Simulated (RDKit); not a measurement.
**Single-point calculation, with input and output: C2H7NSi**

C2H7NSi, computed with UFF (RDKit 2026.09.1).

The geometry comes from this level: PBE0-D4/def2-TZVP.

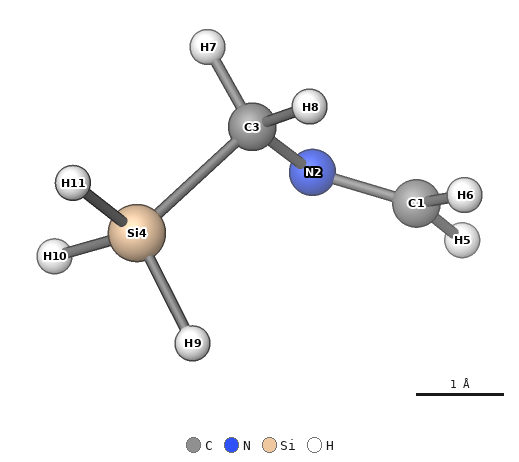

The structure as given in the input (ball-and-stick view, seen at a tilt; atoms are numbered from 1 in the order of the input).

Key numbers:

| quantity | value |
| --- | --- |
| outcome | converged |
| total energy | 0.009062 hartree |
| largest force | 2.622 eV/Å |
| hardware | 1 thread of Intel Xeon @ 2.50GHz (Skylake/Cascade Lake), 12 GiB of memory available, shared host |
| peak memory | 0.075 GiB |

Input file (run.py):
```python
import json
import numpy as np
from rdkit import Chem
from rdkit.Chem import AllChem
from rdkit.Chem import rdDetermineBonds

molecule = Chem.MolFromXYZFile("mol.xyz")
rdDetermineBonds.DetermineBonds(molecule, charge=0)
print("perceived SMILES:", Chem.MolToSmiles(Chem.RemoveHs(molecule)))
symbols = [a.GetSymbol() for a in molecule.GetAtoms()]
start = molecule.GetConformer().GetPositions().copy()

ff = AllChem.UFFGetMoleculeForceField(molecule)
e = ff.CalcEnergy()
g = np.array(ff.CalcGrad()).reshape(-1, 3)
print(f"UFF energy {e:.5f} kcal/mol, gradient norm {np.linalg.norm(g):.4f} kcal/mol/angstrom")
json.dump(dict(symbols=symbols, start=start.tolist(), energy=e, gradient=g.tolist()), open("results.json", "w"))
```

File mol.xyz:
```
11

C     -0.639400     1.869300     0.363900
N     -0.998600     0.713100     0.018000
C     -0.299000    -0.417000     0.562600
Si     0.706300    -1.257400    -0.802700
H     -1.145900     2.733500    -0.063200
H      0.166900     2.059000     1.086600
H     -1.029900    -1.151400     0.917900
H      0.365200    -0.161700     1.404500
H      1.729600    -0.311300    -1.319900
H     -0.179800    -1.683000    -1.914500
H      1.389900    -2.450100    -0.232400
```

Launch command:
```bash
python run.py
```

Log:
```
perceived SMILES: C=NC[SiH3]
UFF energy 5.68624 kcal/mol, gradient norm 78.9724 kcal/mol/angstrom
```

Run time: the RDKit run behind this (11 atoms in its input) took 0.26 s on one thread of Intel Xeon Platinum 8259CL (Skylake/Cascade Lake). The machine was shared, so the time is rough.
